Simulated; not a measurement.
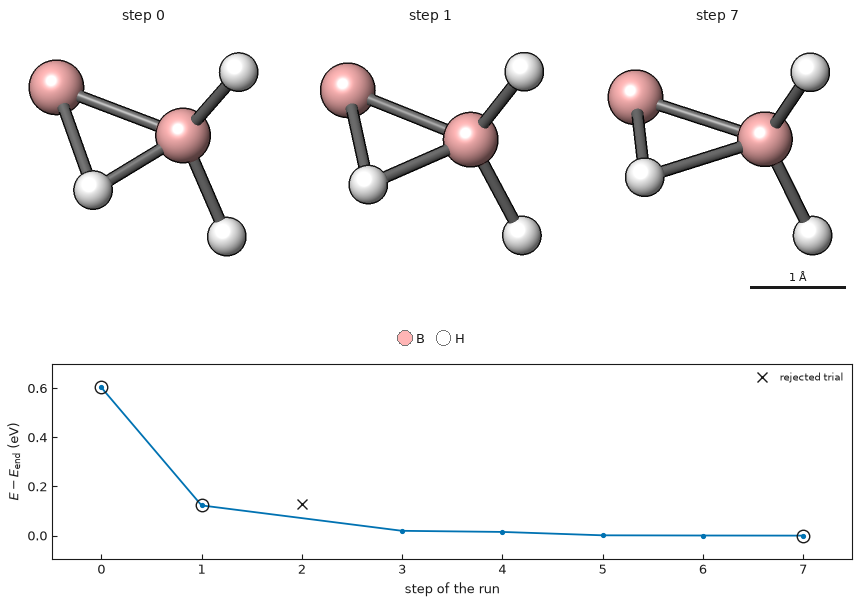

Frames of a relaxation of B₂H₃ (multiplicity 2), marked on the history of the run. A ball-and-stick model, seen at a tilt.

The calculation used UKS PBE-D4/def2-SVP. Set-up: force threshold 0.03 eV/Å; at most 250 steps.

### Describe the path.

The atom that moves furthest after the best rigid fit is an H atom (0.31 Å). Largest moves by element: H 0.31 Å, B 0.12 Å. Some distances before and after: B–H 1.150 → 1.411 Å, B–H 1.487 → 1.404 Å, B–H 1.199 → 1.218 Å, B–B 1.562 → 1.569 Å. Bond angles that change, for instance: H–B–H 86.6° → 105.0°, H–B–H 120.0° → 105.9°, B–B–H 44.2° → 56.3°. Over 6 accepted moves (7 points after the start) the energy falls by 0.603 eV. Largest force component: 3 eV/Å at the start, 0.028 eV/Å at the end. The line search rejected the trial step at point 2 of the run, counted from 0. From step 0 to 1: an H atom moves most (0.19 Å), energy −0.480 eV. From step 1 to 7: an H atom moves most (0.13 Å), energy −0.123 eV.

```json
{"step": "0", "E − E(0), eV": "0.0000", "largest force component, eV/Å": "2.9558", "note": ""}
{"step": "1", "E − E(0), eV": "-0.4802", "largest force component, eV/Å": "1.3303", "note": ""}
{"step": "2", "E − E(0), eV": "-0.4725", "largest force component, eV/Å": "0.8213", "note": "rejected"}
{"step": "3", "E − E(0), eV": "-0.5836", "largest force component, eV/Å": "0.3351", "note": ""}
{"step": "4", "E − E(0), eV": "-0.5882", "largest force component, eV/Å": "0.2306", "note": ""}
{"step": "5", "E − E(0), eV": "-0.6019", "largest force component, eV/Å": "0.0819", "note": ""}
{"step": "6", "E − E(0), eV": "-0.6027", "largest force component, eV/Å": "0.1452", "note": ""}
{"step": "7", "E − E(0), eV": "-0.6032", "largest force component, eV/Å": "0.0284", "note": ""}
```

Time and hardware: a run of the calculation behind this (5 atoms in its input) needed 2.2 s of wall time on 2 threads of AMD EPYC 9R45. The command was `dft run in.yaml --threads 2 --pin off --events-out ev --progress --plain --max-ram 4352MiB`. The host was shared, and the program was a development build.
